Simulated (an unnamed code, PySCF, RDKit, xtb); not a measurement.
# CH4NNaSi: a search for the lowest isomer, part 2 of 2

Only the formula CH4NNaSi is given. Aim: find the structure of lowest free energy at 400 K, then its properties.

xtb, the unnamed code and PySCF; isolated molecules. The steps go on from the part before.

### 11 c790a at CCSD(T)/def2-TZVP

Input file input.yaml:

```yaml
basis:
  gaussian: {orbitals: def2-TZVP}
crystal:
  periodic: [false, false, false]
  atoms:
    - {symbol: C, position_ang: [1.154490, 1.126491, 1.009401]}
    - {symbol: "N", position_ang: [-0.709204, 1.602441, 3.182756]}
    - {symbol: Na, position_ang: [-0.289912, 3.168948, 1.646866]}
    - {symbol: Si, position_ang: [0.008872, 0.500266, 2.178560]}
    - {symbol: H, position_ang: [1.450648, 0.530740, 0.140133]}
    - {symbol: H, position_ang: [1.949118, 1.805939, 1.353180]}
    - {symbol: H, position_ang: [-0.508376, -0.904567, 2.058072]}
    - {symbol: H, position_ang: [-1.269843, 1.283454, 3.967903]}
correlation: {method: ccsd_t, frozen_orbitals: {Na: 1, Si: 5, "N": 1, C: 1, H: 0}}
```

Command:

```sh
$ dft run input.yaml --threads 2 --pin off --max-ram 4350MiB --events-out events.jsonl --progress --plain --runs-dir runs
```

Standard output, cut to the lines that bear on the results:

```text
Warning: RAYON_NUM_THREADS=2 ignored (pool sized by the plan → 2); use --threads N
Functional definition: HF
  name "HF"
[...]
1099 factors; integrals over basis functions are off by at most 1.1e-3 eV
[...]
mean field -14842.80472042 eV, -545.4630126612 hartree, gradient 2.5e-6 eV, S^2 0.000000; 1 other end points of the search recorded, 0 dependent functions left out
8 core orbitals not correlated: weight in the atoms' cores, before any rotation towards them, 1.000 or more for the frozen orbitals, at most 0.000 for the correlated occupied ones
reference -14842.80472042 eV, -545.4630126612 hartree; 13, 13 occupied and 134, 134 virtual orbitals, 1099 factors
second order -18.22155580 eV of doubles, -0.00000000 eV of singles
cycle   1  -18.49838118 eV  change   -2.8e-1 eV  update   9.9e-2
[...]
cycle  10  -19.01305161 eV  change    1.3e-5 eV  update   2.5e-5
perturbative correction -0.73590704 eV, -0.0270440848 hartree
Total energy: -14862.55367907 eV, -546.1887735053 hartree
```

Run time: 32 s. Hardware: 2 threads of Arm Neoverse V1, shared host; peak memory 1.2 GiB.

### 12 Putting it together

Energies in kcal/mol from c790a; G adds the thermal terms to the CCSD(T)/def2-TZVP energy. The columns left of the relaxed level are at the tight-binding geometries, except for labels with r, relaxed at the screening level.

```tsv
label	SMILES	spin	r2SCAN-D4/def2-SVP	PBE0-D3(BJ)/def2-SVP	HF/def2-TZVP	MP2/def2-TZVP	CCSD(T)/def2-TZVP	G	share at equilibrium	T1
c790a	[CH2]1[Na][NH][SiH]1 ‡	singlet	0.0	0.0	0.0	0.0	0.0	0.0	79.4 %	0.014
c851ar	[CH2]1[Na][NH2][Si]1 ‡	singlet	-9.0	-5.6	0.2	1.3	-1.3	1.1	20.6 %	0.013
c613a	[CH3][N]([Na])[SiH] ‡	singlet	4.8	3.5	8.8	11.7	8.6	10.2	< 0.1 %	0.015
```

‡ marks the bonded skeleton alone, with all bonds drawn single: no Lewis structure was assigned that passes a check against the bond lengths.

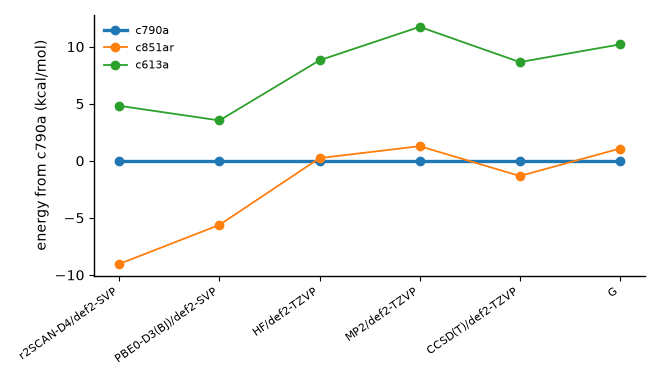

The finalists at each level, measured from c790a.

Lowest found: c790a, `[CH2]1[Na][NH][SiH]1` ‡, a singlet of point group C1. Bond lengths: C1–Na3 2.582 Å, N2–Na3 2.234 Å, C1–Si4 1.753 Å, N2–Si4 1.655 Å, C1–H5 1.095 Å, C1–H6 1.101 Å, Si4–H7 1.502 Å, N2–H8 1.016 Å. Some angles: C1–Na3–N2 73.7°, Na3–C1–Si4 75.7°, Na3–N2–Si4 88.2°, C1–Si4–N2 116.8°, Na3–C1–H5 141.1°, Na3–C1–H6 80.7°.

```xyz
8

C     1.1545    1.1265    1.0094
N    -0.7092    1.6024    3.1828
Na   -0.2899    3.1689    1.6469
Si    0.0089    0.5003    2.1786
H     1.4506    0.5307    0.1401
H     1.9491    1.8059    1.3532
H    -0.5084   -0.9046    2.0581
H    -1.2698    1.2835    3.9679
```

‡ marks the bonded skeleton alone, with all bonds drawn single: no Lewis structure was assigned that passes a check against the bond lengths.

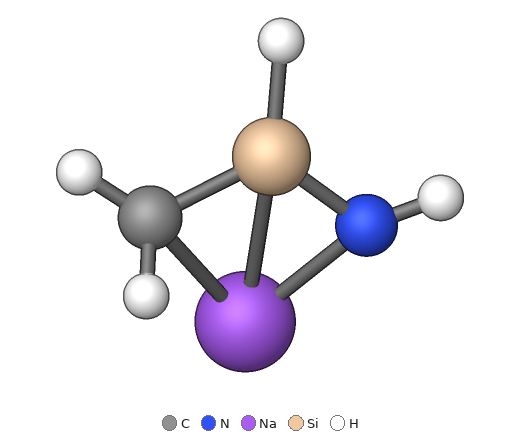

The lowest structure found, seen from a chosen angle (carbon grey, nitrogen blue, sodium purple, silicon light orange, hydrogen white).

### 13 Density, orbitals and dipole (PBE0/def2-TZVPD)

input.yaml: that of step 11 with these lines changed.

```diff
@@ -1,3 +1 @@
-basis:
-  gaussian: {orbitals: def2-TZVP}
 crystal:
@@ -13,2 +11,10 @@
     - {symbol: H, position_ang: [-1.269843, 1.283454, 3.967903]}
-correlation: {method: ccsd_t, frozen_orbitals: {Na: 1, Si: 5, "N": 1, C: 1, H: 0}}
+basis:
+  gaussian:
+    orbitals: def2-TZVPD
+magnetization:
+  spin_polarized: false
+  initial_magnetization: 0
+hamiltonian:
+  xc: {name: PBE0}
+output: {forces: true, orbitals: {seedname: orbitals}}
```

Command:

```sh
$ dft run input.yaml --threads 2 --pin off --max-ram 4350MiB --events-out events.jsonl --progress --plain --runs-dir runs
```

Standard output, cut to the lines that bear on the results:

```text
Warning: RAYON_NUM_THREADS=2 ignored (pool sized by the plan → 2); use --threads N
[... 2 set-up lines as earlier in the session ...]
[...]
1183 factors; their error is unknown
[...]
mean field -14877.97588321 eV, -546.7555290538 hartree, gradient 2.7e-5 eV, S^2 0.000000; 0 other end points of the search recorded, 0 dependent functions left out
[...]
reference -14877.97593418 eV, -546.7555309269 hartree; 21, 21 occupied and 167, 167 virtual orbitals, 1183 factors
[...]
Atom 3 at     0.008872     0.500266     2.178560 Å, force    -0.065217     0.266435     0.062970 eV/Å
Atom 4 at     1.450648     0.530740     0.140133 Å, force    -0.088603     0.164974     0.275304 eV/Å
Atom 5 at     1.949118     1.805939     1.353180 Å, force    -0.256752    -0.140376    -0.133655 eV/Å
Atom 6 at    -0.508376    -0.904567     2.058072 Å, force     0.043424     0.124867    -0.001600 eV/Å
Atom 7 at    -1.269843     1.283454     3.967903 Å, force     0.139894     0.071217    -0.235728 eV/Å
Dipole moment:    -0.281033     0.930119    -0.201101 e Å
```

Run time: 5.4 s. Hardware: 2 threads of Arm Neoverse V1, shared host.

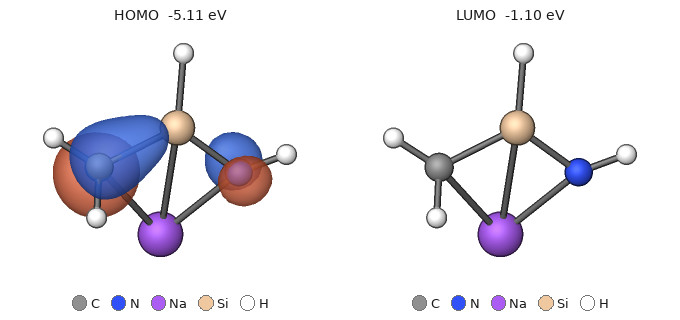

Frontier orbitals of this run, surfaces at ±0.2 Å^-3/2.

### 14 Frequencies after a tight-binding relaxation (GFN2-xTB)

Input file start.xyz:

```xyz
8
c790a
C      1.154490     1.126491     1.009401
N     -0.709204     1.602441     3.182756
Na    -0.289912     3.168948     1.646866
Si     0.008872     0.500266     2.178560
H      1.450648     0.530740     0.140133
H      1.949118     1.805939     1.353180
H     -0.508376    -0.904567     2.058072
H     -1.269843     1.283454     3.967903
```

Command:

```sh
$ xtb start.xyz --gfn 2 --ohess tight
```

Standard output, cut to the lines that bear on the results:

```text
[...]
         ::                     SUMMARY                     ::
         :::::::::::::::::::::::::::::::::::::::::::::::::::::
         :: total energy              -9.001395654297 Eh    ::
         :: gradient norm              0.000300681148 Eh/a0 ::
         :: HOMO-LUMO gap              1.644686543954 eV    ::
         ::.................................................::
         :: SCC energy                -9.116557662314 Eh    ::
         :: -> isotropic ES            0.079499769114 Eh    ::
         :: -> anisotropic ES          0.004407513682 Eh    ::
         :: -> anisotropic XC         -0.006114616312 Eh    ::
         :: -> dispersion             -0.004019278602 Eh    ::
         :: repulsion energy           0.115162008017 Eh    ::
         :: add. restraining           0.000000000000 Eh    ::
         :: total charge              -0.000000000000 e     ::
         :::::::::::::::::::::::::::::::::::::::::::::::::::::
[...]
          | TOTAL ENERGY               -9.001395654289 Eh   |
          | TOTAL ENTHALPY             -8.947743461503 Eh   |
          | TOTAL FREE ENERGY          -8.984746300831 Eh   |
          | GRADIENT NORM               0.000300610629 Eh/α |
[...]
```

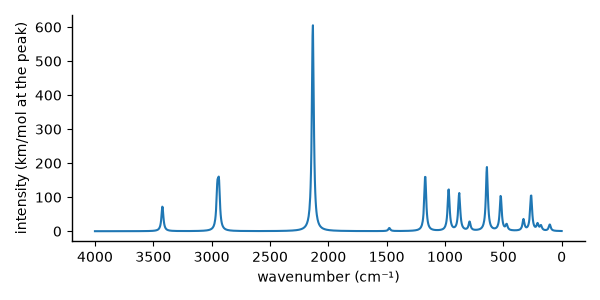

Harmonic infrared spectrum, unscaled, lines broadened by 10 cm⁻¹.

### 15 Electronic excitations (TD-PBE0/def2-SVPD)

An in-house driver calls PySCF's response routines at TD-PBE0/def2-SVPD; it has no typed input.

Standard output:

```text
coarse grid: 7880 points
cycle   1  E = -546.2990744605  dE =  2.041e-01  |g| = 7.186e-01  |ddm| = 3.149e+00
cycle   2  E = -545.9580508388  dE =  3.410e-01  |g| = 1.312e+00  |ddm| = 2.430e+00
cycle   3  E = -546.4281276936  dE = -4.701e-01  |g| = 1.741e-01  |ddm| = 1.518e+00
cycle   4  E = -546.4347747950  dE = -6.647e-03  |g| = 8.343e-02  |ddm| = 2.871e-01
cycle   5  E = -546.4367429411  dE = -1.968e-03  |g| = 1.078e-02  |ddm| = 1.013e-01
cycle   6  E = -546.4367853576  dE = -4.242e-05  |g| = 2.637e-03  |ddm| = 2.085e-02
cycle   7  E = -546.4367876827  dE = -2.325e-06  |g| = 4.166e-04  |ddm| = 4.762e-03
final grid: 66928 points
cycle   8  E = -546.4930412154  dE = -9.025e-06  |g| = 5.709e-03  |ddm| = 3.701e-02
cycle   9  E = -546.4930275529  dE =  1.366e-05  |g| = 9.205e-03  |ddm| = 1.759e-02
cycle  10  E = -546.4930497698  dE = -2.222e-05  |g| = 6.361e-04  |ddm| = 1.049e-02
cycle  11  E = -546.4930498556  dE = -8.583e-08  |g| = 2.940e-04  |ddm| = 9.683e-04
cycle  12  E = -546.4930498784  dE = -2.272e-08  |g| = 7.106e-05  |ddm| = 3.898e-04
cycle  13  E = -546.4930498800  dE = -1.640e-09  |g| = 1.162e-05  |ddm| = 1.126e-04
cycle  14  E = -546.4930498800  dE = -4.286e-11  |g| = 2.453e-06  |ddm| = 2.173e-05
converged SCF energy = -546.4930498800

Static polarisability (au): isotropic 67.930, principal 53.600 70.362 79.828

Singlet excitations
state   eV       nm        f      main configurations
  1   3.0484    406.7   0.05402   H->L 0.98
  2   4.3220    286.9   0.03037   H->L+2 0.48, H->L+1 0.48
  3   4.4984    275.6   0.03815   H->L+2 0.46, H->L+1 0.39, H-1->L 0.12
  4   4.5678    271.4   0.06827   H->L+3 0.92
  5   4.6374    267.4   0.00615   H->L+4 0.86, H-1->L 0.08
  6   4.7806    259.3   0.04046   H-1->L 0.71
  7   5.2788    234.9   0.08694   H-2->L 0.88
  8   5.5319    224.1   0.03096   H-1->L+1 0.64, H->L+5 0.09, H-2->L 0.09

Triplet excitations (Tamm-Dancoff, eV): 2.8065 3.1832 4.3208
```

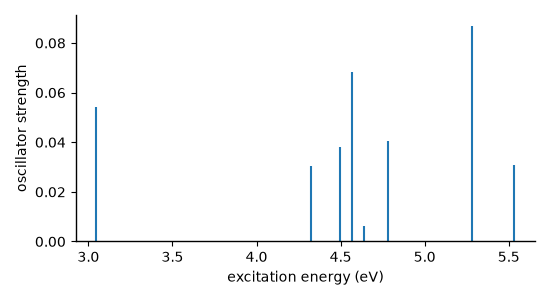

Vertical excitations as sticks.

The roots found:

```tsv
excited state	energy (eV)	strength
1	3.048	0.0540
2	4.322	0.0304
3	4.498	0.0382
4	4.568	0.0683
5	4.637	0.0062
6	4.781	0.0405
7	5.279	0.0869
8	5.532	0.0310
```

### 16 NMR shieldings (GIAO PBE0/pcSseg-1)

An in-house driver calls PySCF's response routines at GIAO PBE0/pcSseg-1; it has no typed input.

Standard output:

```text
coarse grid: 7880 points
cycle   1  E = -546.5133653518  dE =  2.292e-01  |g| = 7.441e-01  |ddm| = 2.513e+00
cycle   2  E = -546.1868985123  dE =  3.265e-01  |g| = 1.315e+00  |ddm| = 1.973e+00
cycle   3  E = -546.6427385327  dE = -4.558e-01  |g| = 2.016e-01  |ddm| = 1.506e+00
cycle   4  E = -546.6522375847  dE = -9.499e-03  |g| = 8.092e-02  |ddm| = 2.389e-01
cycle   5  E = -546.6540300158  dE = -1.792e-03  |g| = 1.124e-02  |ddm| = 7.402e-02
cycle   6  E = -546.6540694400  dE = -3.942e-05  |g| = 3.037e-03  |ddm| = 1.871e-02
cycle   7  E = -546.6540721108  dE = -2.671e-06  |g| = 3.799e-04  |ddm| = 3.922e-03
final grid: 66928 points
cycle   8  E = -546.6758380813  dE = -1.057e-05  |g| = 6.167e-03  |ddm| = 1.147e-02
cycle   9  E = -546.6758266902  dE =  1.139e-05  |g| = 9.020e-03  |ddm| = 1.191e-02
cycle  10  E = -546.6758466105  dE = -1.992e-05  |g| = 9.131e-04  |ddm| = 7.819e-03
cycle  11  E = -546.6758467448  dE = -1.343e-07  |g| = 3.495e-04  |ddm| = 9.355e-04
cycle  12  E = -546.6758467741  dE = -2.928e-08  |g| = 1.025e-04  |ddm| = 3.671e-04
cycle  13  E = -546.6758467768  dE = -2.718e-09  |g| = 1.299e-05  |ddm| = 1.011e-04
cycle  14  E = -546.6758467769  dE = -5.070e-11  |g| = 3.937e-06  |ddm| = 1.927e-05
converged SCF energy = -546.6758467769

GIAO shielding tensors (ppm)
atom      isotropic    diamagn.    paramagn.     s11        s22        s33       span
  0 C      168.743     254.189     -85.446    118.025    174.284    213.921     95.896
  1 N      150.211     321.313    -171.102      2.591    181.123    266.919    264.329
  2 Na     554.899     628.629     -73.730    526.345    563.532    574.820     48.475
  3 Si     231.806     881.415    -649.609     33.615    316.312    345.490    311.875
  4 H       30.758      31.853      -1.095     26.815     27.995     37.465     10.650
  5 H       30.063      29.498       0.565     26.695     28.206     35.288      8.593
  6 H       24.052      29.604      -5.552     20.984     22.153     29.019      8.035
  7 H       28.422      31.269      -2.847     23.096     25.730     36.439     13.343
```

Isotropic shieldings (absolute, not shifts):

```tsv
atoms	shielding (ppm)
C1	168.7
N2	150.2
Na3	554.9
Si4	231.8
H5	30.76
H6	30.06
H7	24.05
H8	28.42
```

### 17 The cation at the same geometry (PBE0/def2-TZVPD)

input.yaml: that of step 13 with these lines changed.

```diff
@@ -4,3 +4,3 @@
     - {symbol: C, position_ang: [1.154490, 1.126491, 1.009401]}
-    - {symbol: "N", position_ang: [-0.709204, 1.602441, 3.182756]}
+    - {symbol: N, position_ang: [-0.709204, 1.602441, 3.182756]}
     - {symbol: Na, position_ang: [-0.289912, 3.168948, 1.646866]}
@@ -14,7 +14,7 @@
     orbitals: def2-TZVPD
+total_charge: 1
 magnetization:
-  spin_polarized: false
-  initial_magnetization: 0
+  spin_polarized: true
+  initial_magnetization: 1
 hamiltonian:
   xc: {name: PBE0}
-output: {forces: true, orbitals: {seedname: orbitals}}
```

Command:

```sh
$ dft run input.yaml --threads 2 --pin off --max-ram 4350MiB --events-out events.jsonl --progress --plain --runs-dir runs
```

Standard output, cut to the lines that bear on the results:

```text
Warning: RAYON_NUM_THREADS=2 ignored (pool sized by the plan → 2); use --threads N
[... 2 set-up lines as earlier in the session ...]
[...]
1183 factors; their error is unknown
[...]
mean field -14871.01847474 eV, -546.4998490084 hartree, gradient 2.2e-5 eV, S^2 0.787752; 0 other end points of the search recorded, 0 dependent functions left out
reference -14871.01851170 eV, -546.4998503667 hartree; 21, 20 occupied and 167, 168 virtual orbitals, 1183 factors
Total energy: -14871.01851170 eV, -546.4998503667 hartree
```

It took 7.8 s on 2 threads of Arm Neoverse V1, shared host; peak memory 0.54 GiB.

Difference from the parent: 6.96 eV.

### 18 The anion at the same geometry (PBE0/def2-TZVPD)

Input file input.yaml:

```yaml
crystal:
  periodic: [false, false, false]
  atoms:
    - symbol: C
      position_ang: [1.154490, 1.126491, 1.009401]
    - symbol: N
      position_ang: [-0.709204, 1.602441, 3.182756]
    - symbol: Na
      position_ang: [-0.289912, 3.168948, 1.646866]
    - symbol: Si
      position_ang: [0.008872, 0.500266, 2.178560]
    - symbol: H
      position_ang: [1.450648, 0.530740, 0.140133]
    - symbol: H
      position_ang: [1.949118, 1.805939, 1.353180]
    - symbol: H
      position_ang: [-0.508376, -0.904567, 2.058072]
    - symbol: H
      position_ang: [-1.269843, 1.283454, 3.967903]
basis:
  gaussian: {orbitals: def2-TZVPD}
total_charge: -1
magnetization: {spin_polarized: true, initial_magnetization: 1}
hamiltonian: {xc: {name: PBE0}}
scf: {lower_state_search: off}
```

Command:

```sh
$ dft run input.yaml --threads 2 --pin off --max-ram 4350MiB --events-out events.jsonl --progress --plain --runs-dir runs
```

Standard output, cut to the lines that bear on the results:

```text
Warning: RAYON_NUM_THREADS=2 ignored (pool sized by the plan → 2); use --threads N
[... 2 set-up lines as earlier in the session ...]
[...]
1183 factors; their error is unknown
[...]
mean field -14878.27323740 eV, -546.7664566186 hartree, gradient 1.5e-6 eV, S^2 0.750320; 0 other end points of the search recorded, 0 dependent functions left out
reference -14878.27331039 eV, -546.7664593010 hartree; 22, 21 occupied and 166, 167 virtual orbitals, 1183 factors
Total energy: -14878.27331039 eV, -546.7664593010 hartree
Checks for a lower state left out: stability, starts, cluster_reference, orbital_swaps, neighbouring_geometries, increment
```

Wall time 6 s (2 threads of Arm Neoverse V1, shared host).

Parent less the species with the added electron: 0.30 eV.

### 19 The triplet at the same geometry (PBE0/def2-TZVPD)

Input file input.yaml:

```yaml
crystal:
  periodic: [false, false, false]
  atoms:
    - {symbol: C, position_ang: [1.154490, 1.126491, 1.009401]}
    - {symbol: "N", position_ang: [-0.709204, 1.602441, 3.182756]}
    - {symbol: Na, position_ang: [-0.289912, 3.168948, 1.646866]}
    - {symbol: Si, position_ang: [0.008872, 0.500266, 2.178560]}
    - {symbol: H, position_ang: [1.450648, 0.530740, 0.140133]}
    - {symbol: H, position_ang: [1.949118, 1.805939, 1.353180]}
    - {symbol: H, position_ang: [-0.508376, -0.904567, 2.058072]}
    - {symbol: H, position_ang: [-1.269843, 1.283454, 3.967903]}
basis:
  gaussian:
    orbitals: def2-TZVPD
magnetization:
  spin_polarized: true
  initial_magnetization: 2
hamiltonian:
  xc: {name: PBE0}
```

Command:

```sh
$ dft run input.yaml --threads 2 --pin off --max-ram 4350MiB --events-out events.jsonl --progress --plain --runs-dir runs
```

Standard output, cut to the lines that bear on the results:

```text
Warning: RAYON_NUM_THREADS=2 ignored (pool sized by the plan → 2); use --threads N
[... 2 set-up lines as earlier in the session ...]
[...]
1183 factors; their error is unknown
[...]
mean field -14875.19203846 eV, -546.6532246463 hartree, gradient 4.7e-5 eV, S^2 2.015933; 5 other end points of the search recorded, 0 dependent functions left out
reference -14875.19210111 eV, -546.6532269486 hartree; 22, 20 occupied and 166, 168 virtual orbitals, 1183 factors
Total energy: -14875.19210111 eV, -546.6532269486 hartree
```

Run time: 28 s. Hardware: 2 threads of Arm Neoverse V1, shared host; peak memory 0.75 GiB.

It lies 2.78 eV above the singlet.

### 20 Stability of the closed-shell solution (PBE0/def2-SVP)

Input file geometry.xyz:

```xyz
8
CH4NNaSi
C      1.154490     1.126491     1.009401
N     -0.709204     1.602441     3.182756
Na    -0.289912     3.168948     1.646866
Si     0.008872     0.500266     2.178560
H      1.450648     0.530740     0.140133
H      1.949118     1.805939     1.353180
H     -0.508376    -0.904567     2.058072
H     -1.269843     1.283454     3.967903
```

Input file calc.py:

```python
# CH4NNaSi
from pyscf import gto, dft

molecule = gto.Mole()
molecule.atom = 'geometry.xyz'
molecule.charge = 0
molecule.max_memory = 3100
molecule.verbose = 3
molecule.basis = 'def2-svp'
molecule.build()

mf = dft.RKS(molecule, xc='pbe0')
mf = mf.density_fit(auxbasis='def2-universal-jkfit')
mf.grids.level = 3
mf.max_cycle = 100
mf.kernel()
if not mf.converged:
    mf = mf.newton().run(mf.mo_coeff, mf.mo_occ)

e_tot = mf.e_tot
print('E(%s) = %.9f' % ('PBE0', e_tot))
mo_i, mo_e, stable_i, stable_e = mf.stability(internal=True, external=True, return_status=True)
print('stable: internal', stable_i, 'external', stable_e)
```

Command:

```sh
$ OMP_NUM_THREADS=2 python calc.py
```

Standard output:

```text
converged SCF energy = -546.478324472877
E(PBE0) = -546.478324473
<class 'pyscf.df.df_jk.DFRKS'> wavefunction is stable in the internal stability analysis
<class 'pyscf.df.df_jk.DFRKS'> wavefunction is stable in the real -> complex stability analysis
<class 'pyscf.df.df_jk.DFRKS'> wavefunction is stable in the RHF/RKS -> UHF/UKS stability analysis
stable: internal True external True
```

### 21 What came out

This closing draws on all 2 parts.

| quantity | value |
| --- | --- |
| lowest structure found | [CH2]1[Na][NH][SiH]1 ‡, singlet, C1 |
| next finalist | [CH2]1[Na][NH2][Si]1 ‡, singlet, 1.1 kcal/mol higher in G |
| share at equilibrium, among the finalists | 79.4 % |
| funnel | 35 starts, 31 minima at GFN2-xTB, 19 screening runs, 2 rescued, 6 relaxed, 3 ranked |
| harmonic wavenumbers, lowest and highest (PBE0-D3(BJ)/def2-SVP) | 185 and 3638 cm⁻¹ |
| rotational constants, same geometry | 0.236, 0.1552, 0.09755 cm⁻¹ |
| dipole moment (PBE0/def2-TZVPD) | 4.77 D |
| HOMO energy (PBE0/def2-TZVPD) | -5.11 eV |
| LUMO energy (PBE0/def2-TZVPD) | -1.10 eV |
| HOMO–LUMO gap (PBE0/def2-TZVPD) | 4.01 eV |
| lowest excitation (TD-PBE0/def2-SVPD) | 3.05 eV (f = 0.054) |
| strongest of the states computed, same level | 5.28 eV (f = 0.087) |
| lowest triplet excitation, same level, Tamm-Dancoff | 2.81 eV |
| vertical ionisation energy | 6.96 eV |
| vertical electron affinity | 0.30 eV |
| vertical triplet less singlet | +2.78 eV |

In words: `[CH2]1[Na][NH][SiH]1` ‡ comes out lowest. Its margin of 1.1 kcal/mol is inside the likely error of CCSD(T)/def2-TZVP with harmonic terms (about 2 kcal/mol), so the order of the first two is not settled. The thermal terms turn the order: in electronic energy alone `[CH2]1[Na][NH2][Si]1` ‡ is lowest. HF/def2-TZVP and MP2/def2-TZVP already put its bonding pattern lowest among the structures in one piece; r2SCAN-D4/def2-SVP and PBE0-D3(BJ)/def2-SVP favour the singlet [CH2]1[Na][NH2][Si]1 ‡. 5 minima inside the window were never screened. The search is not exhaustive (a finite list of starts, one conformer a finalist), so a lower isomer can't be ruled out. Patterns outside the rules of the enumeration were met only by chance. Bonds to the alkali or alkaline-earth atom are largely ionic, and its place along soft bends is ill-defined.

‡ marks the bonded skeleton alone, with all bonds drawn single: no Lewis structure was assigned that passes a check against the bond lengths.
